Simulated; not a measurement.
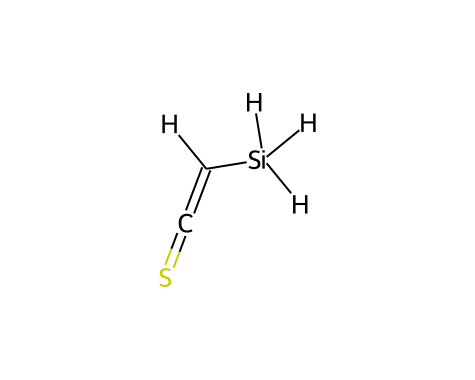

Figure made from data computed with an electronic-structure code.

2D structure.

Give its SMILES.

Answer. [SiH3]C=C=S

Give the formula, hydrogens included.

Answer. C2H4SSi.

An optimisation with PBE0-D4/def2-TZVP gave a structure of which point group?

Answer. Cs.

Run time: the PBE0-D4/def2-TZVP relaxation behind this (8 atoms in its input) needed 19 s (wall time) on 2 threads of Intel Xeon 6975P-C. The host was shared with other jobs. The program was a development build.
